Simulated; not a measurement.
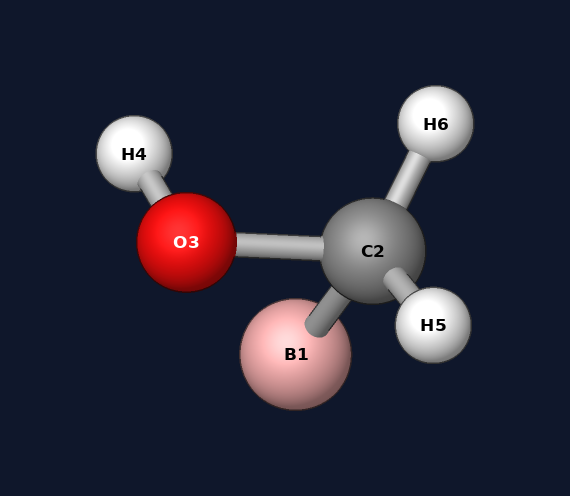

The questions are on Mulliken charges. The computed structure is the end point of a PBE-D4/def2-SVP optimisation. No frequency run is at hand to confirm it as a minimum. Properties computed with RKS PBE-D4/def2-SVP.

List the Mulliken charges.

| atom | value (e) |
| --- | --- |
| B1 | −0.19 |
| C2 | 0.07 |
| O3 | −0.23 |
| H4 | 0.20 |
| H5 | 0.08 |
| H6 | 0.07 |

Mulliken values depend strongly on the basis set and can even reverse the polarity of a bond.

The run behind this (6 atoms in its input) needed 18 s on 2 threads of Arm Neoverse V1. The host was shared, so the time is rough. The program was a development build.
